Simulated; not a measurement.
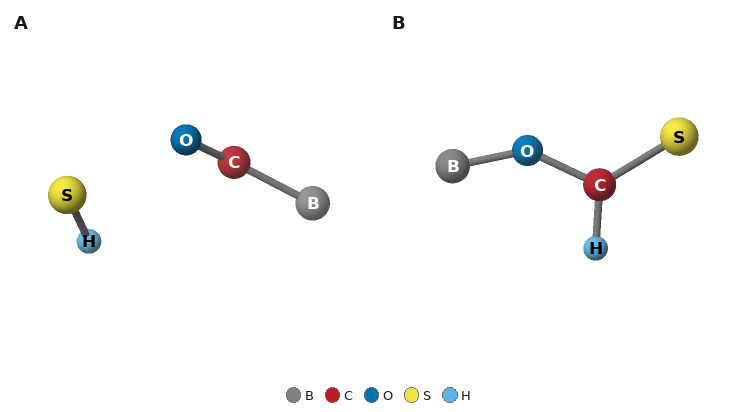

2 stationary structures of one formula. Geometries: PBE0-D4/def2-TZVP. Electronic energies: r2SCAN-D4/def2-TZVPP, without zero-point energy. No frequency run is at hand to confirm each as a minimum.

**Rank them by energy, lowest first.**

B is lowest (Cs); A lies 4.542 eV above it (C1).

Give E(B) − E(A) in eV at these levels too: RHF-CCSD(T) (frozen core)/def2-TZVPP; PBE-D4/def2-TZVPP; PBE0-D4/def2-TZVP; r2SCAN-D4/def2-TZVPP; B3LYP-D4/def2-TZVPP; ωB97M-V/def2-TZVPP; PBE0-D4/def2-TZVPP.

```json
{"level": "RHF-CCSD(T) (frozen core)/def2-TZVPP", "E(B) − E(A) (eV)": "−4.665"}
{"level": "PBE-D4/def2-TZVPP", "E(B) − E(A) (eV)": "−4.223"}
{"level": "PBE0-D4/def2-TZVP", "E(B) − E(A) (eV)": "−4.955"}
{"level": "r2SCAN-D4/def2-TZVPP", "E(B) − E(A) (eV)": "−4.542"}
{"level": "B3LYP-D4/def2-TZVPP", "E(B) − E(A) (eV)": "−4.709"}
{"level": "ωB97M-V/def2-TZVPP", "E(B) − E(A) (eV)": "−5.384"}
{"level": "PBE0-D4/def2-TZVPP", "E(B) − E(A) (eV)": "−4.949"}
```

Timing: 14 timed runs behind this (inputs of 5 atoms) needed 1.1 to 59 s of wall time each (median 3.6 s), on 2 threads of Arm Neoverse V2. The hosts were shared with other jobs. The program was a development build.
